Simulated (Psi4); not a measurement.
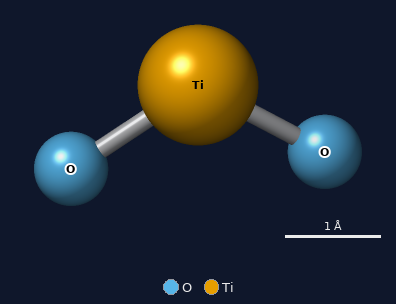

*The structure (ball-and-stick view, seen at a tilt). Sticks mark near contacts.*

Bond lengths as drawn: O–Ti 1.63 Å.

**Property calculation of TiO₂**

- system: TiO₂
- method: M06-L/6-31G*, RKS (Psi4 1.11)

The geometry comes from this level: PBE0-D4/def2-TZVP.

### What the program printed
```
Psi4 1.11 release

   => Loading Basis Set <=

    Name: 6-31G*
    Role: ORBITAL
    Keyword: BASIS

         ---------------------------------------------------------
                                   SCF
                              RKS Reference
                        1 Threads,   1525 MiB Core
         ---------------------------------------------------------

  ==> Geometry <==

    Molecular point group: c1
    Full point group: Cs

    Geometry (in Angstrom), charge = 0, multiplicity = 1:

       Center              X                  Y                   Z               Mass
    ------------   -----------------  -----------------  -----------------  -----------------
         O            0.851224613707     1.179512885962    -0.000000000000    15.994914619570
         TI           0.193941017974    -0.309518985685    -0.000000000000    47.947941980000
         O           -1.432601438687    -0.251668085266     0.000000000000    15.994914619570

  Running in c1 symmetry.

  Rotational constants: A =      1.05458  B =      0.29018  C =      0.22756 [cm^-1]
  Rotational constants: A =  31615.64613  B =   8699.23450  C =   6822.09436 [MHz]
  Nuclear repulsion =  127.009919010096411

  Charge       = 0
  Multiplicity = 1
  Electrons    = 38
  Nalpha       = 19
  Nbeta        = 19

  ==> Algorithm <==

  SCF Algorithm Type is PK.
  DIIS enabled.
  MOM disabled.
  Fractional occupation disabled.
  Guess Type is SAD.
  Energy threshold   = 1.00e-06
  Density threshold  = 1.00e-06
  Integral threshold = 1.00e-12

  ==> Primary Basis <==

  Basis Set: 6-31G*
    Blend: 6-31G*
    Number of shells: 24
    Number of basis functions: 62
    Number of Cartesian functions: 69
    Spherical Harmonics?: true
    Max angular momentum: 3

  ==> DFT Potential <==

   => LibXC <=

    Version 7.1.2

   => Composite Functional: M06-L <=

    M06-L Meta-GGA XC Functional

    Deriv               =              1
    GGA                 =           TRUE
    Meta                =           TRUE

    Exchange Hybrid     =          FALSE
    MP2 Hybrid          =          FALSE

   => Exchange Functionals <=

    1.0000   XC_MGGA_X_M06_L

   => Correlation Functionals <=

    1.0000   XC_MGGA_C_M06_L

   => LibXC Density Thresholds  <==

    XC_MGGA_C_M06_L:  1.00E-12
    XC_MGGA_X_M06_L:  1.00E-15

   => Molecular Quadrature <=

    Radial Scheme          =       TREUTLER
    Pruning Scheme         =           NONE
    Nuclear Scheme         =       TREUTLER

    Blocking Scheme        =         OCTREE
    BS radius alpha        =              1
    Pruning alpha          =              1
    Radial Points          =             99
    Spherical Points       =            590
    Total Points           =         170009
    Total Blocks           =           1344
    Max Points             =            256
    Max Functions          =             61
    Weights Tolerance      =       1.00E-15

  ==> Integral Setup <==

  Using in-core PK algorithm.
   Calculation information:
      Number of atoms:                   3
      Number of AO shells:              24
      Number of primitives:             73
      Number of atomic orbitals:        69
      Number of basis functions:        62

      Integral cutoff                 1.00e-12
      Number of threads:                 1

  Performing in-core PK
  Using 3816162 doubles for integral storage.
  We computed 43524 shell quartets total.
  Whereas there are 45150 unique shell quartets.

  ==> DiskJK: Disk-Based J/K Matrices <==

    J tasked:                  Yes
    K tasked:                   No
    wK tasked:                  No
    Memory [MiB]:              501
    Schwarz Cutoff:          1E-12

  Cached 100.0% of DFT collocation blocks in 0.628 [GiB].

  Minimum eigenvalue in the overlap matrix is 2.6308085317E-02.
  Reciprocal condition number of the overlap matrix is 8.3692293517E-03.
    Using symmetric orthogonalization.

  ==> Pre-Iterations <==

  SCF Guess: Superposition of Atomic Densities via on-the-fly atomic UHF (no occupation information).

   -------------------------
    Irrep   Nso     Nmo
   -------------------------
     A         62      62
   -------------------------
    Total      62      62
   -------------------------

  ==> Iterations <==

                        Total Energy        Delta E     RMS |[F,P]|

   @RKS iter SAD:  -998.90986421323851   -9.98910e+02   0.00000e+00
   @RKS iter   1:  -999.01487367429070   -1.05009e-01   2.33503e-02 DIIS/ADIIS
   @RKS iter   2:  -977.88214473649020    2.11327e+01   9.53738e-02 DIIS/ADIIS
   @RKS iter   3:  -996.29152144322290   -1.84094e+01   4.67795e-02 DIIS/ADIIS
   @RKS iter   4:  -999.65591491094267   -3.36439e+00   1.26658e-02 DIIS/ADIIS
   @RKS iter   5:  -999.79586900983759   -1.39954e-01   6.78723e-03 DIIS/ADIIS
   @RKS iter   6:  -999.85322389863552   -5.73549e-02   2.31886e-03 DIIS/ADIIS
   @RKS iter   7:  -999.85995570591854   -6.73181e-03   8.00884e-04 DIIS/ADIIS
   @RKS iter   8:  -999.86048091562566   -5.25210e-04   5.56993e-04 DIIS/ADIIS
   @RKS iter   9:  -999.86093890380312   -4.57988e-04   1.97782e-04 DIIS/ADIIS
   @RKS iter  10:  -999.86099930395335   -6.04002e-05   2.83661e-05 DIIS
   @RKS iter  11:  -999.86100065612106   -1.35217e-06   3.64250e-06 DIIS
   @RKS iter  12:  -999.86100068044891   -2.43278e-08   2.98448e-07 DIIS
  Energy and wave function converged.

  ==> Post-Iterations <==

   Electrons on quadrature grid:
      Ntotal   =   37.9999998790 ; deviation = -1.210e-07

    Orbital Energies [Eh]
    ---------------------

    Doubly Occupied:

       1A   -178.377135     2A    -19.782326     3A    -18.915822
       4A    -18.915799     5A    -16.437060     6A    -16.437041
       7A    -16.432775     8A     -2.320221     9A     -1.435314
      10A     -1.434321    11A     -1.426260    12A     -0.811831
      13A     -0.796670    14A     -0.278778    15A     -0.269172
      16A     -0.261813    17A     -0.245957    18A     -0.232546
      19A     -0.196859

    Virtual:

      20A     -0.097205    21A     -0.070763    22A     -0.061220
      23A     -0.006043    24A      0.019061    25A      0.030158
      26A      0.032656    27A      0.052363    28A      0.055899
      29A      0.125067    30A      0.170934    31A      0.289752
      32A      0.296185    33A      0.835452    34A      0.856864
      35A      0.871816    36A      0.896734    37A      0.906220
      38A      1.034752    39A      1.058097    40A      1.066463
      41A      1.077997    42A      1.084500    43A      1.197945
      44A      1.419378    45A      1.565546    46A      1.626434
      47A      1.683947    48A      1.687394    49A      1.809667
      50A      1.825053    51A      1.860368    52A      1.903888
      53A      1.965702    54A      2.029172    55A      2.080325
      56A      2.195616    57A      2.273364    58A      2.300796
      59A      2.553096    60A      2.618643    61A      2.683833
      62A      2.777967

    Final Occupation by Irrep:
              A
    DOCC [    19 ]
    NA   [    19 ]
    NB   [    19 ]

  @RKS Final Energy:  -999.86100068044891

   => Energetics <=

    Nuclear Repulsion Energy =            127.0099190100964108
    One-Electron Energy =               -1626.4131875630837385
    Two-Electron Energy =                 558.8947874638238318
    DFT Exchange-Correlation Energy =     -59.3525195912853718
    Empirical Dispersion Energy =           0.0000000000000000
    VV10 Nonlocal Energy =                  0.0000000000000000
    Total Energy =                       -999.8610006804489103

Computation Completed

Properties will be evaluated at   0.000000,   0.000000,   0.000000 [a0]

Properties computed using the SCF density matrix

 Multipole Moments:

 ------------------------------------------------------------------------------------
     Multipole            Electronic (a.u.)      Nuclear  (a.u.)        Total (a.u.)
 ------------------------------------------------------------------------------------

 L = 1.  Multiply by 2.5417464519 to convert [e a0] to [Debye]
 Dipole X            :          2.1290397           -0.7262448            1.4027949
 Dipole Y            :         -3.3980271            1.1590460           -2.2389811
 Dipole Z            :         -0.0000000            0.0000000           -0.0000000
 Magnitude           :                                                    2.6421336

 ------------------------------------------------------------------------------------

	total time  =          5 seconds =       0.08 minutes

Properties will be evaluated at   0.000000,   0.000000,   0.000000 [a0]

Properties computed using the M06-L density matrix

 Multipole Moments:

 ------------------------------------------------------------------------------------
     Multipole            Electronic (a.u.)      Nuclear  (a.u.)        Total (a.u.)
 ------------------------------------------------------------------------------------

 L = 1.  Multiply by 2.5417464519 to convert [e a0] to [Debye]
 Dipole X            :          2.1290397           -0.7262448            1.4027949
 Dipole Y            :         -3.3980271            1.1590460           -2.2389811
 Dipole Z            :         -0.0000000            0.0000000           -0.0000000
 Magnitude           :                                                    2.6421336

 L = 2.  Multiply by 1.3450342976 to convert [e a0^2] to [Debye ang]
 Quadrupole XX       :       -105.5875771           82.2877983          -23.2997788
 Quadrupole XY       :        -38.5277318           34.2677178           -4.2600140
 Quadrupole XZ       :         -0.0000000           -0.0000000           -0.0000000
 Quadrupole YY       :        -68.2534486           49.0819429          -19.1715057
 Quadrupole YZ       :         -0.0000000           -0.0000000           -0.0000000
 Quadrupole ZZ       :        -15.8154642            0.0000000          -15.8154642
 Traceless XX        :        -42.3687472           38.4978846           -3.8708626
 Traceless YY        :         -5.0346186            5.2920291            0.2574105
 Traceless ZZ        :         47.4033658          -43.7899137            3.6134520

 ------------------------------------------------------------------------------------
  Mulliken Charges: (a.u.)
   Center  Symbol    Alpha    Beta     Spin     Total
       1     O     4.31826  4.31826  0.00000 -0.63652
       2    TI    10.36350 10.36350  0.00000  1.27300
       3     O     4.31824  4.31824  0.00000 -0.63647

   Total alpha = 19.00000, Total beta = 19.00000, Total charge = -0.00000

  Lowdin Charges: (a.u.)
   Center  Symbol    Alpha    Beta     Spin     Total
       1     O     4.19942  4.19942  0.00000 -0.39883
       2    TI    10.60120 10.60120  0.00000  0.79761
       3     O     4.19939  4.19939  0.00000 -0.39878

  Total alpha = 19.00000, Total beta = 19.00000, Total charge =  0.00000

    Psi4 run time: 0:00:05.34
```

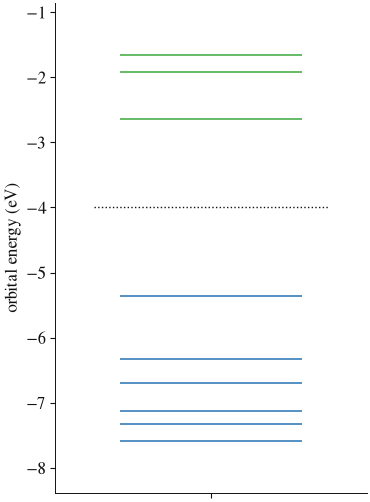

*Orbital energies near the frontier; the dotted line parts filled from empty levels, and levels within 0.02 eV of each other stand side by side.*

Highest filled −5.36 eV, lowest empty −2.65 eV, 2.71 eV apart.

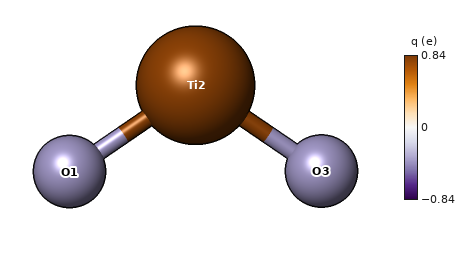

*Löwdin charges, as the colour of each atom (ball-and-stick view, seen on its broad side; atoms are numbered from 1 in the order of the input).*

By element: O −0.40 and Ti +0.80 e.

This output came from the following input.

### The input (calc.dat)
```
memory 1600 MB

molecule molecule1 {
  O      0.921000     0.928800     0.444600
  Ti     0.135000    -0.492000     0.331600
  O     -1.056100    -0.436800    -0.776200
  symmetry c1
}

set globals {
  basis 6-31G*
  reference rks
  puream true
  scf_type pk
  dft_radial_points 99
  dft_spherical_points 590
}

energy_value, wavefunction = energy("m06-l", return_wfn=True)
oeprop(wavefunction, "DIPOLE", "QUADRUPOLE", "MULLIKEN_CHARGES", "LOWDIN_CHARGES", title="M06-L")
```

Command:
```bash
psi4 -i calc.dat -o calc.out -n 1
```

### Summary

| quantity | value |
| --- | --- |
| outcome | converged |
| total energy | −999.861001 hartree |
| basis functions | 62 |
| HOMO | −5.36 eV |
| LUMO | −2.65 eV |
| dipole moment | 6.72 D |
| hardware | 1 thread of Intel Xeon (Granite Rapids), 16 GiB of memory available, shared host |
| wall time | 6.3 s |
| peak memory | 0.91 GiB |
